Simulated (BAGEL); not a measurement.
# CH5Si (SMILES [CH2][SiH3]) at UHF/STO-3G (density fitting with qzvpp-jkfit)

What is the energy change on altering one bond length of CH5Si at UHF/STO-3G (density fitting with qzvpp-jkfit)? 

The calculation is run with BAGEL 1.2.2.

1 further run of the same task is left out (set aside as unsound or not needed). Runs told in other sessions of the task aren't counted.

### 1 Starting point

CH5Si has 7 atoms, charge 0, and is taken as a doublet. SMILES: `[CH2][SiH3]`. Geometry: relaxed at PBE0-D4/def2-TZVP.

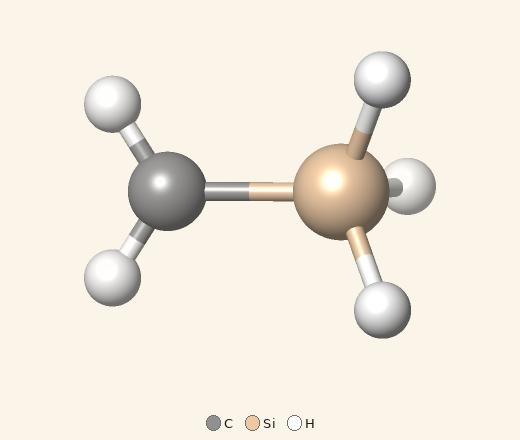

Viewed from a chosen angle; carbon grey, silicon light orange, hydrogen white.

### 2 A single-point energy at UHF/STO-3G (density fitting with qzvpp-jkfit)

File hf.json:

```json
{ "bagel": [

{
  "title": "molecule",
  "basis": "sto-3g",
  "df_basis": "qzvpp-jkfit",
  "angstrom": "true",
  "geometry": [
    { "atom": "C", "xyz": [      -0.172600,      -1.103000,       0.047400 ] },
    { "atom": "Si", "xyz": [       0.132300,       0.709800,      -0.029000 ] },
    { "atom": "H", "xyz": [      -1.139000,      -1.522200,       0.308500 ] },
    { "atom": "H", "xyz": [       0.588300,      -1.834800,      -0.203800 ] },
    { "atom": "H", "xyz": [      -0.191200,       1.256600,      -1.379100 ] },
    { "atom": "H", "xyz": [      -0.719700,       1.420100,       0.961800 ] },
    { "atom": "H", "xyz": [       1.563100,       1.005600,       0.248500 ] }
  ]
},

{
  "title": "uhf",
  "nopen": 1
},

{
  "title": "print",
  "file": "orbitals.molden",
  "orbitals": "true"
}

]}
```

Run with:

```sh
$ BAGEL_NUM_THREADS=1 BAGEL hf.json > hf.out
```

What it wrote:

```text
* using 1 threads per process

  ===============================================================
  ===============================================================

  *** Geometry ***

  { "atom" : "C", "xyz" : [     -0.326167,     -2.084368,      0.089573 ] },
  { "atom" : "Si", "xyz" : [      0.250011,      1.341328,     -0.054802 ] },
  { "atom" : "H", "xyz" : [     -2.152398,     -2.876541,      0.582981 ] },
  { "atom" : "H", "xyz" : [      1.111726,     -3.467269,     -0.385126 ] },
  { "atom" : "H", "xyz" : [     -0.361316,      2.374630,     -2.606121 ] },
  { "atom" : "H", "xyz" : [     -1.360036,      2.683600,      1.817539 ] },
  { "atom" : "H", "xyz" : [      2.953831,      1.900309,      0.469597 ] },

  Number of auxiliary basis functions:      293

  Since a DF basis is specified, we compute 2- and 3-index integrals:
    o Being stored without compression. Storage requirement is 0.001 GB

  Number of basis functions:       19
  Number of electrons      :       25

    * METHOD: MOLECULE                             0.06

  *** Open-shell HF ***

  === Nuclear Repulsion ===
    56.0219312436

      * DIIS with orbital gradients will be used.

  === UHF iteration (sto-3g) ===
      0       -325.83918528          0.01773565           0.01
      1       -325.85920144          0.00430925           0.01
      2       -325.86129644          0.00121233           0.01
      3       -325.86185479          0.00009622           0.01
      4       -325.86195241          0.00003680           0.01
      5       -325.86200701          0.00001325           0.01
      6       -325.86202019          0.00000491           0.01
      7       -325.86202179          0.00000132           0.01
      8       -325.86202181          0.00000060           0.01
      9       -325.86202182          0.00000024           0.01
     10       -325.86202182          0.00000006           0.01
     11       -325.86202182          0.00000002           0.01
     12       -325.86202182          0.00000001           0.01
    * SCF iteration converged.

    * S^2 (UHF) is 0.7673

    * Permanent dipole moment:
           (    0.007622,     0.049285,    -0.002853) a.u.

    * METHOD: UHF                                  0.14

    * METHOD: PRINT                                0.00

  ===============================================================
```

Wall time 0.35 s (1 thread of Arm Neoverse V1, shared host).

### 3 The distorted shape

File job.json:

```json
{ "bagel" : [

{
  "title" : "molecule",
  "basis" : "sto-3g",
  "df_basis" : "qzvpp-jkfit",
  "angstrom" : "true",
  "geometry" : [
    { "atom" : "C", "xyz" : [   -0.387266,   -1.147379,    0.005766 ] },
    { "atom" : "Si", "xyz" : [   -0.082366,    0.665421,   -0.070634 ] },
    { "atom" : "H", "xyz" : [   -1.353666,   -1.566579,    0.266866 ] },
    { "atom" : "H", "xyz" : [    0.373634,   -1.879179,   -0.245434 ] },
    { "atom" : "H", "xyz" : [   -0.405866,    1.212221,   -1.420734 ] },
    { "atom" : "H", "xyz" : [   -0.934366,    1.375721,    0.920166 ] },
    { "atom" : "H", "xyz" : [    1.563100,    1.005600,    0.248500 ] }
  ]
},
{ "title" : "uhf", "nopen" : 1 },
{ "title" : "print", "file" : "orbitals.molden", "orbitals" : "true" }

]}
```

Run with:

```sh
$ BAGEL_NUM_THREADS=1 BAGEL job.json > job.out
```

What it wrote:

```text
* using 1 threads per process

  ===============================================================
  ===============================================================

  *** Geometry ***

  { "atom" : "C", "xyz" : [     -0.731827,     -2.168232,      0.010896 ] },
  { "atom" : "Si", "xyz" : [     -0.155649,      1.257463,     -0.133479 ] },
  { "atom" : "H", "xyz" : [     -2.558058,     -2.960405,      0.504304 ] },
  { "atom" : "H", "xyz" : [      0.706066,     -3.551134,     -0.463803 ] },
  { "atom" : "H", "xyz" : [     -0.766976,      2.290766,     -2.684798 ] },
  { "atom" : "H", "xyz" : [     -1.765696,      2.599736,      1.738862 ] },
  { "atom" : "H", "xyz" : [      2.953831,      1.900309,      0.469597 ] },

  Number of auxiliary basis functions:      293

  Since a DF basis is specified, we compute 2- and 3-index integrals:
    o Being stored without compression. Storage requirement is 0.001 GB

  Number of basis functions:       19
  Number of electrons      :       25

    * METHOD: MOLECULE                             0.07

  *** Open-shell HF ***

  === Nuclear Repulsion ===
    55.2570633545

      * DIIS with orbital gradients will be used.

  === UHF iteration (sto-3g) ===
      0       -325.80485723          0.01977760           0.01
      1       -325.82837048          0.00464683           0.01
      2       -325.83063666          0.00129504           0.02
      3       -325.83121068          0.00012173           0.01
      4       -325.83131615          0.00004096           0.01
      5       -325.83137312          0.00001513           0.01
      6       -325.83138614          0.00000680           0.01
      7       -325.83138848          0.00000278           0.01
      8       -325.83138864          0.00000161           0.01
      9       -325.83138874          0.00000077           0.01
     10       -325.83138877          0.00000031           0.01
     11       -325.83138877          0.00000012           0.01
     12       -325.83138877          0.00000005           0.01
     13       -325.83138877          0.00000002           0.01
     14       -325.83138877          0.00000001           0.01
    * SCF iteration converged.

    * S^2 (UHF) is 0.7675

    * Permanent dipole moment:
           (    0.078017,     0.068577,     0.011655) a.u.

    * METHOD: UHF                                  0.25

    * METHOD: PRINT                                0.00

  ===============================================================
```

Run time: 0.47 s. Hardware: 1 thread of Arm Neoverse V1, shared host.

### 4 Outcome

At UHF/STO-3G (density fitting with qzvpp-jkfit):

```
                                                          quantity          value
                                         first shape: total energy  -325.86202 Eh
                                        first shape: dipole moment         0.13 D
                                                 first shape: ⟨S²⟩          0.767
                                     distorted shape: total energy  -325.83139 Eh
                                    distorted shape: dipole moment         0.27 D
                                             distorted shape: ⟨S²⟩          0.767
energy change with the Si2–H7 bond stretched from 1.487 to 1.710 Å       0.834 eV
```

**Reading.** With the Si2–H7 bond stretched from 1.487 to 1.710 Å the energy rises by 0.83 eV (80.4 kJ/mol). The first shape isn't relaxed at this level, so the change isn't measured from a minimum. The minimal basis adds a large error of its own.
